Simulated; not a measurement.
# The arsenene monolayer between two gates

Aim: charge, voltage and capacitance of the arsenene monolayer in a field-effect set-up.

Method: plane-wave DFT, PBE-D3(BJ), built-in PAW.

## 1. Set-up

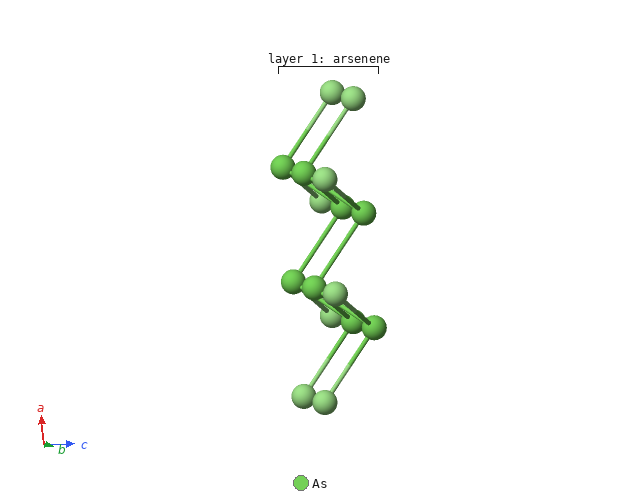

The cell as given, from the side, with the c axis across the page (arsenic green). 2×2×1 cells are drawn. Some periodic images of atoms are drawn too.

The cell holds 2 atoms: 2 As. Its edges and angles: a = 3.610 Å, b = 3.610 Å, c = 33.800 Å, α = 90.0°, β = 90.0°, γ = 120.0°. Vacuum lies along c.

## 2. Relaxing the slab

The starting cell is a guess, so the in-plane lattice and the atoms are relaxed first, with the slab cut off from its images along the normal.

input.yaml

```yaml
crystal:
  lattice:
    - [3.61, 0.0, 0.0]
    - [-1.805, 3.1263517077, 0.0]
    - [0.0, 0.0, 33.799999999]
  atoms:
    - { symbol: As, position: [0.6666666667, 0.3333333333, 0.4792899408] }
    - { symbol: As, position: [0.3333333333, 0.6666666667, 0.5207100592] }
  periodic: [true, true, false]
kpoints:
  mp_grid: { grid: [12, 12, 1] }
hamiltonian:
  xc: pbe
  dispersion: d3bj
scf:
  occupations: { method: fermi_dirac, width: 0.05 }
  convergence: { dr2_threshold: 1.0e-09 }
relax:
  f_tol: 0.004
  max_steps: 90
  cell: {}
output:
  write_potential: true
  write_density: true
  volumetric_format: npy
```

The run is started by

```bash
$ dft run input.yaml --threads 4 --pin off --max-ram 16384MiB --backend cpu --events-out ev --progress --plain --runs-dir out
```

Numbers of over 12 decimals in the logs are rounded to 6 here.

The program printed:

```text
Warning: relax.cell: scf.convergence.dr2_threshold = 1e-9 eV is looser than the 1.53893505643e-10 eV advised for a relaxation that steers and ends on the stress (1e-10 eV for each atom of the cell: 2, times the square of relax.cell.stress_2d_tol = 0.05 N/m over 11.4 Å (the atoms' height at the walk's start and 5 Å past either face), 4.386e-2 GPa, over a crystal's default 0.05). What an SCF threshold leaves in a stress goes as its square root, and in the free energy as the threshold itself, and one threshold admits the most on a small cell: [figures from the program's tests cut] Set scf.convergence.dr2_threshold to 1.53893505643e-10 eV or tighter. [rest of the remark cut]
Engine: dft, aarch64-unknown-linux-gnu
Pseudopotentials: kind: paw
Pseudopotential: As, paw, valence charge 15, recommended cutoff 420 eV (normal), As.paw
Functional definition: PBE
  parameter kappa = 0.804
  parameter beta = 0.066725
  exchange = pbe_x(kappa = kappa, mu = beta*pi^2/3)
  correlation = pbe_c(beta = beta)
Crystal: 2 atoms, lattice volume = 381.471 Å³
Basis set: ecut = 420 eV, 7373 PW (Γ), exchange–correlation on 50×50×480 points (8 copies of the dense FFT grid, shifted against one another)
Bands: 19, of which v1, the nominal top of the filled ones, is band 15 counted from 1 (14 counted from 0)
Symmetry: 12 space group operations
Space group: P-3m1 (ITA 164), of the structure as read, at distance tolerance 7.3e-5 Å
k-points: 19 of 144
Non-local potential: As, projectors of the file, l = 0: 2, l = 1: 2, l = 2: 3, l = 3: 1
PAW form: soft (Blöchl's): semilocal exchange-correlation on the pseudo side does not see the compensation charge
PAW one-centre angular grid: As, 590 points (default); XC on 64 Gauss nodes
Initial density: superposition of atomic densities (neutral atoms: chi_scale 0, normalization atom), corrected by the library's trained network
Initial wavefunctions: pseudopotential atomic-orbital guess
Functional: x = pbe(κ = 0.804, μ = 0.219515), c = pbe(β = 0.066725)
SCF iter   1: F=—  HF=-9712.682693 eV  |F-HF|=—  |Δ(HF+E_count)|=         —  Δρ=5.97e-4  dr2=1.70e-3  ethr=1.77e-3  ⟨swp⟩=10.2  Hψ=2347  notcnv=0
preconditioner: auto → Resta (q_TF=auto, 1.786 Å⁻¹)  ε∞=1.4  [insulator: Δε(μ)=1.598 eV  Ē_g=9.371 eV  σ=0.050 eV  W_gap=1.00  n_scr=18 (ndim 8)  ℏωp=6.0 eV  f_vac=0.835  D(μ)=0.00/eV (n_scr^D=0)  ε∞_Penn≈1.4  vacuum switching on, ρ_ref=6.4e-3 e/Å³]
SCF iter   2: F=—  HF=-9712.682251 eV  |F-HF|=—  |Δ(HF+E_count)|=   4.42e-4  Δρ=3.15e-4  dr2=4.25e-4  ethr=5.66e-6  ⟨swp⟩=3.3  Hψ=968  notcnv=0
SCF iter   3: F=—  HF=-9712.682546 eV  |F-HF|=—  |Δ(HF+E_count)|=   2.95e-4  Δρ=8.88e-5  dr2=2.72e-5  ethr=1.42e-6  ⟨swp⟩=2.8  Hψ=760  notcnv=0
SCF iter   4: F=—  HF=-9712.682500 eV  |F-HF|=—  |Δ(HF+E_count)|=   4.64e-5  Δρ=3.67e-5  dr2=3.76e-6  ethr=9.08e-8  ⟨swp⟩=3.0  Hψ=746  notcnv=0
SCF iter   5: F=—  HF=-9712.682518 eV  |F-HF|=—  |Δ(HF+E_count)|=   1.80e-5  Δρ=7.38e-6  dr2=3.77e-7  ethr=1.25e-8  ⟨swp⟩=3.0  Hψ=749  notcnv=0
SCF iter   6: F=—  HF=-9712.682527 eV  |F-HF|=—  |Δ(HF+E_count)|=   9.56e-6  Δρ=2.60e-6  dr2=2.49e-8  ethr=1.26e-9  ⟨swp⟩=3.2  Hψ=554  notcnv=0
SCF iter   7: F=—  HF=-9712.682527 eV  |F-HF|=—  |Δ(HF+E_count)|=   1.73e-8  Δρ=7.75e-7  dr2=3.15e-9  ethr=8.30e-11  ⟨swp⟩=3.0  Hψ=730  notcnv=0
SCF iter   8: F=-9712.682527 eV  HF=-9712.682527 eV  |F-HF|=1.44e-10  |Δ(HF+E_count)|=   1.88e-9  Δρ=7.70e-8  dr2=2.55e-11  ethr=3.33e-12  ⟨swp⟩=10.8  Hψ=2410  notcnv=0
SCF 1 converged in 8 iterations: F = -9712.682527 eV  dr2 = 2.55e-11
  greatest PAW one-centre occupation: 0.999 electrons in one spin orbital (limit 2), on the As atom at site 1 (counted from 0), in its partial waves of l = 2
relax step   1: F+E_penalty+E_count = -9712.68252736 eV  Δ(F+E_penalty+E_count) = +0.000e0 eV  max|allowed force component| = 1.564e-1 eV/Å  Δτ_max = 0.0000 Å  P = -0.783 N/m  Ω = 381.471 Å³  fix = [c, alpha, beta]  reactions: c +0.000 N/m  (8 SCF iters, accepted)
Crystal: 2 atoms, lattice volume = 376.907 Å³
Basis set: ecut = 420 eV, 7247 PW (Γ), exchange–correlation on 50×50×480 points (8 copies of the dense FFT grid, shifted against one another)
Initial density: handed on by an earlier stage of this run
Initial wavefunctions: those handed on with the density
iter 1 solved again at ethr=1.14e-6 eV; its pass at ethr=3.10e-3 eV (dr2=3.42e-4 eV) is discarded
SCF iter   1: F=—  HF=-9712.687676 eV  |F-HF|=—  |Δ(HF+E_count)|=         —  Δρ=2.50e-4  dr2=2.37e-4  ethr=1.14e-6  ⟨swp⟩=3.2  Hψ=2336  notcnv=0
preconditioner: auto → Resta (q_TF=auto, 1.789 Å⁻¹)  ε∞=1.4  [insulator: Δε(μ)=1.614 eV  Ē_g=9.488 eV  σ=0.050 eV  W_gap=1.00  n_scr=18 (ndim 8)  ℏωp=6.0 eV  f_vac=0.832  D(μ)=0.00/eV (n_scr^D=0)  ε∞_Penn≈1.4  vacuum switching on, ρ_ref=6.5e-3 e/Å³]
SCF iter   2: F=—  HF=-9712.687643 eV  |F-HF|=—  |Δ(HF+E_count)|=   3.31e-5  Δρ=1.16e-4  dr2=4.34e-5  ethr=7.91e-7  ⟨swp⟩=2.9  Hψ=700  notcnv=0
SCF iter   3: F=—  HF=-9712.687659 eV  |F-HF|=—  |Δ(HF+E_count)|=   1.66e-5  Δρ=2.10e-5  dr2=1.42e-6  ethr=1.45e-7  ⟨swp⟩=3.0  Hψ=710  notcnv=0
SCF iter   4: F=—  HF=-9712.687668 eV  |F-HF|=—  |Δ(HF+E_count)|=   8.77e-6  Δρ=6.37e-6  dr2=9.27e-8  ethr=4.73e-9  ⟨swp⟩=3.0  Hψ=714  notcnv=0
SCF iter   5: F=—  HF=-9712.687668 eV  |F-HF|=—  |Δ(HF+E_count)|=   1.05e-7  Δρ=1.23e-6  dr2=5.90e-9  ethr=3.09e-10  ⟨swp⟩=3.0  Hψ=514  notcnv=0
SCF iter   6: F=-9712.687668 eV  HF=-9712.687668 eV  |F-HF|=4.60e-10  |Δ(HF+E_count)|=   4.30e-9  Δρ=2.59e-7  dr2=1.25e-10  ethr=3.33e-12  ⟨swp⟩=11.0  Hψ=2440  notcnv=0
SCF 2 converged in 6 iterations: F = -9712.687668 eV  dr2 = 1.25e-10
relax step   2: F+E_penalty+E_count = -9712.68766800 eV  Δ(F+E_penalty+E_count) = -5.141e-3 eV  max|allowed force component| = 5.178e-2 eV/Å  Δτ_max = 0.0053 Å  P = -0.277 N/m  Ω = 376.907 Å³  energy of the carried Pulay correction = +7.294e-5 eV  fix = [c, alpha, beta]  reactions: c -0.000 N/m  (6 SCF iters, accepted)
Crystal: 2 atoms, lattice volume = 371.348 Å³
Basis set: ecut = 420 eV, 7163 PW (Γ), exchange–correlation on 50×50×480 points (8 copies of the dense FFT grid, shifted against one another)
iter 1 solved again at ethr=2.49e-6 eV; its pass at ethr=3.10e-3 eV (dr2=7.48e-4 eV) is discarded
SCF iter   1: F=—  HF=-9712.688739 eV  |F-HF|=—  |Δ(HF+E_count)|=         —  Δρ=3.22e-4  dr2=8.12e-4  ethr=2.49e-6  ⟨swp⟩=2.8  Hψ=2355  notcnv=0
preconditioner: auto → Resta (q_TF=auto, 1.794 Å⁻¹)  ε∞=1.4  [insulator: Δε(μ)=1.504 eV  Ē_g=9.520 eV  σ=0.050 eV  W_gap=1.00  n_scr=18 (ndim 8)  ℏωp=6.1 eV  f_vac=0.831  D(μ)=0.00/eV (n_scr^D=0)  ε∞_Penn≈1.4  vacuum switching on, ρ_ref=6.6e-3 e/Å³]
SCF iter   2: F=—  HF=-9712.688459 eV  |F-HF|=—  |Δ(HF+E_count)|=   2.80e-4  Δρ=1.32e-4  dr2=3.65e-5  ethr=2.49e-6  ⟨swp⟩=2.4  Hψ=463  notcnv=0
SCF iter   3: F=—  HF=-9712.688470 eV  |F-HF|=—  |Δ(HF+E_count)|=   1.18e-5  Δρ=5.26e-5  dr2=4.39e-6  ethr=1.22e-7  ⟨swp⟩=3.3  Hψ=733  notcnv=0
SCF iter   4: F=—  HF=-9712.688469 eV  |F-HF|=—  |Δ(HF+E_count)|=   1.10e-6  Δρ=5.49e-6  dr2=1.01e-7  ethr=1.46e-8  ⟨swp⟩=2.9  Hψ=710  notcnv=0
SCF iter   5: F=—  HF=-9712.688480 eV  |F-HF|=—  |Δ(HF+E_count)|=   1.08e-5  Δρ=1.51e-6  dr2=7.65e-9  ethr=3.37e-10  ⟨swp⟩=3.0  Hψ=762  notcnv=0
SCF iter   6: F=-9712.688480 eV  HF=-9712.688480 eV  |F-HF|=2.31e-10  |Δ(HF+E_count)|=   4.46e-9  Δρ=2.59e-7  dr2=4.26e-10  ethr=3.33e-12  ⟨swp⟩=11.1  Hψ=2455  notcnv=0
SCF 3 converged in 6 iterations: F = -9712.688480 eV  dr2 = 4.26e-10
relax step   3: F+E_penalty+E_count = -9712.68848001 eV  Δ(F+E_penalty+E_count) = -8.120e-4 eV  max|allowed force component| = 7.125e-2 eV/Å  Δτ_max = 0.0084 Å  P = +0.111 N/m  Ω = 371.348 Å³  energy of the carried Pulay correction = +1.630e-4 eV  fix = [c, alpha, beta]  reactions: c +0.000 N/m  (6 SCF iters, accepted)
[...]
relax step   4: F+E_penalty+E_count = -9712.68891740 eV  Δ(F+E_penalty+E_count) = -4.374e-4 eV  max|allowed force component| = 1.756e-3 eV/Å  Δτ_max = 0.0040 Å  P = -0.000 N/m  Ω = 373.203 Å³  energy of the carried Pulay correction = +1.328e-4 eV  fix = [c, alpha, beta]  reactions: c -0.000 N/m  (6 SCF iters, accepted)
Basis set: ecut = 420 eV, 7199 PW (Γ), exchange–correlation on 48×48×480 points (8 copies of the dense FFT grid, shifted against one another)
Initial wavefunctions: pseudopotential atomic-orbital guess (no wavefunctions were taken with the density)
iter 1 solved again at ethr=2.03e-7 eV; its pass at ethr=3.10e-3 eV (dr2=6.08e-5 eV) is discarded
SCF iter   1: F=—  HF=-9712.688807 eV  |F-HF|=—  |Δ(HF+E_count)|=         —  Δρ=5.09e-6  dr2=2.95e-8  ethr=2.03e-7  ⟨swp⟩=5.6  Hψ=3795  notcnv=0
eigensolver tolerance schedule: the retry pair's looser diagonalisation over-reported the residual by 2061.60 of it (diagonalisation noise at 0.16 of the residual, at the tolerance the schedule requests for it); recorded, not acted on — ethr = c·dr2/N_el stays at c = 1.0e-1
preconditioner: auto → Resta (q_TF=auto, 1.792 Å⁻¹)  ε∞=1.4  [insulator: Δε(μ)=1.546 eV  Ē_g=9.509 eV  σ=0.050 eV  W_gap=1.00  n_scr=18 (ndim 8)  ℏωp=6.1 eV  f_vac=0.832  D(μ)=0.00/eV (n_scr^D=0)  ε∞_Penn≈1.4  vacuum switching on, ρ_ref=6.6e-3 e/Å³]
SCF iter   2: F=—  HF=-9712.688790 eV  |F-HF|=—  |Δ(HF+E_count)|=   1.79e-5  Δρ=3.03e-6  dr2=1.31e-8  ethr=9.83e-11  ⟨swp⟩=4.2  Hψ=978  notcnv=0
SCF iter   3: F=—  HF=-9712.688790 eV  |F-HF|=—  |Δ(HF+E_count)|=   7.07e-9  Δρ=1.04e-6  dr2=1.18e-9  ethr=4.38e-11  ⟨swp⟩=2.0  Hψ=455  notcnv=0
SCF iter   4: F=-9712.688790 eV  HF=-9712.688790 eV  |F-HF|=3.82e-11  |Δ(HF+E_count)|=   1.08e-9  Δρ=1.11e-7  dr2=1.90e-11  ethr=3.33e-12  ⟨swp⟩=14.7  Hψ=2709  notcnv=0
SCF 5 converged in 4 iterations: F = -9712.688790 eV  dr2 = 1.90e-11
relax step   5: F+E_penalty+E_count = -9712.68878959 eV  Δ(F+E_penalty+E_count) = +1.278e-4 eV  max|allowed force component| = 1.772e-3 eV/Å  Δτ_max = 0.0000 Å  P = -0.001 N/m  Ω = 373.203 Å³  fix = [c, alpha, beta]  reactions: c -0.000 N/m  stress off target by 8.78e-4 N/m on what of the cell is left free  SCF on the basis re-selected at this cell (its energy is not comparable with the rows above)  (4 SCF iters)
basis re-selected at this cell: Δ(F+E_penalty+E_count) = +1.278e-4 eV, ΔP = -0.001 N/m vs the last step (what re-selecting the basis moved, of the pressure what is left beyond the Pulay correction that the steps carried, after the strain that the cell walked since its last selection, with what the two solves' SCF thresholds leave and, on support functions, any second-order correction that the steps lacked; it is no measure of the basis error at this ecutwfc). The dense FFT grid was sized anew with the basis: this SCF ran on 24×24×240 points, the steps before it on 25×25×240, so part of this shift can come from that change (see relax.cell in the input reference). [rest of the remark cut]
SCF converged after 4 iterations
Free energy (F): -9712.688790 eV
Harris-Foulkes:  -9712.688790 eV  (|F-HF|=3.82e-11)
Internal energy: -9712.688790 eV  (E = F + TS)
E sigma→0 (E₀):  -9712.688790 eV
Entropy (-TS):   -0.000000 eV (-0.000 meV/atom)
Fermi energy:    -4.514720 eV
--- Per-component energies (eV) ---
  E_band       = -914.139537
  E_kinetic    = 204.361791
  E_local      = -58643.079323  (includes V_loc(G=0)·N_el)
  E_nonlocal   = -1341.444311
  E_hartree    = 29278.718439
  E_xc         = -157.818977
  E_vxc        = -157.443381  (∫ρ·V_xc dr)
  E_paw        = -3669.156186  (= ΣΔE_a)
  E_vpaw       = 466.028815  (= ΣTr[D̂ρ^β])
  E_aug_tail   = 0.000014  (compensation charges beyond the density's cutoff)
  E_ewald      = 24616.153409
  E_disp       = -0.423645  (pairwise vdW)
  E_smearing   = -0.000000  (= −TS)
  E_closure    = -0.000000  (closes the sum)
  Σ components = -9712.688790   (vs F -9712.688790, Δ=0.00e0)
--- Forces (eV/Å), atoms counted from 1 ---
  atom   1  As     0.00000000     0.00000000    -0.00177244
  atom   2  As    -0.00000000    -0.00000000     0.00177244
  max |Σ_I F_I| component: 6.51e-19 eV/Å
--- 2D stress c σ (N/m, compression-positive) ---
       -0.000878      -0.000000       0.000000
       -0.000000      -0.000878       0.000000
        0.000000       0.000000      -0.000000
  P = ½ c Tr σ = -0.0009 N/m
--- Band table (eV; the first three rows and the last of 19) ---
  k-point 0: bands = [... 11 lower, -12.5774, -5.9791, -5.2595, -5.2595, -3.2098, -1.7497, -1.7497, -0.5227]
  k-point 1: bands = [... 11 lower, -12.5581, -6.1718, -5.9307, -5.4740, -2.6147, -1.8495, -1.5343, -0.3813]
  k-point 2: bands = [... 11 lower, -12.5468, -7.5402, -5.9475, -5.8226, -3.0112, -1.1410, -1.1174, -0.0343]
  k-point 18: bands = [... 11 lower, -15.2955, -9.7746, -7.3712, -7.3712, -3.3913, -0.7383, -0.7383, 2.7801]
  the weakly bound empty levels are not read free of the cell's end (no_gap_told)
--- Relaxed structure (4 steps of the walk, 4 accepted, 1 SCFs on fresh bases) ---
  F+E_penalty+E_count = -9712.68878959 eV   max|allowed force component| = 1.772e-3 eV/Å   (the final SCF, on the basis selected at the relaxed cell)
  cell:  # Å, volume = 373.2033 Å³
    - [3.570665, 0.0, 0]
    - [-1.785332, 3.092286, 0]
    - [0, 0, 33.799999999]
  atoms:
    - { symbol: As, position: [0.666667, 0.333333, 0.479319] }
    - { symbol: As, position: [0.333333, 0.666667, 0.520681] }
```

Elapsed: 10 s, on 4 threads of Arm Neoverse V1, shared host; peak memory 0.67 GiB.

Step by step:

```tsv
step	energy less that of the first step (eV)	largest force component (eV/Å)	volume (Å³)
1	0.0000	0.1564	381.47
2	-0.0051	0.0518	376.91
3	-0.0060	0.0713	371.35
4	-0.0064	0.0018	373.20
5*	-0.0063	0.0018	373.20
```

Relaxation steps marked * repeat the geometry before them on a plane-wave basis chosen anew for their cell, so energy and pressure can jump there.

Forces are held to the 12 operations that the run works with; a distortion that breaks them can't arise in this run.

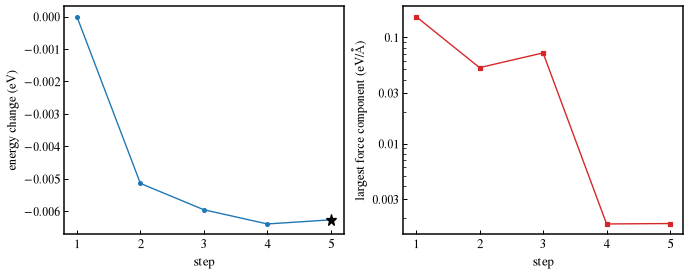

Energy and largest force along the relaxation. Stars mark steps on a basis chosen anew.

```tsv
cell as run	before	after	change
a (Å)	3.610	3.571	-1.1 %
b (Å)	3.610	3.571	-1.1 %
```

The relaxed structure:

```cif
data_structure
_symmetry_space_group_name_H-M 'P 1'
_symmetry_Int_Tables_number 1
_cell_length_a 3.5707
_cell_length_b 3.5707
_cell_length_c 33.8000
_cell_angle_alpha 90.000
_cell_angle_beta 90.000
_cell_angle_gamma 120.000
_cell_volume 373.20
loop_
_atom_site_label
_atom_site_type_symbol
_atom_site_fract_x
_atom_site_fract_y
_atom_site_fract_z
_atom_site_occupancy
As1 As 0.66667 0.33333 0.47932 1
As2 As 0.33333 0.66667 0.52068 1
```

The lattice constant a goes from 3.610 to 3.571 Å.

[end of part 1 of 4]

[Logs are printed without paths, hosts, clocks, repeated set-up lines and the standing remarks that a program may print on its own settings, such as how far it seeks lower states.]

[Hosts, paths, dates, database ids (printed as entryN), source tags and the programs' standing remarks are cut or masked in the printed files.]

[Maps of the electrostatic potential energy from the program leave out the sawtooth potential of an applied field or a dipole correction, so their vacuum need not be flat; planar profiles and work functions include it.]
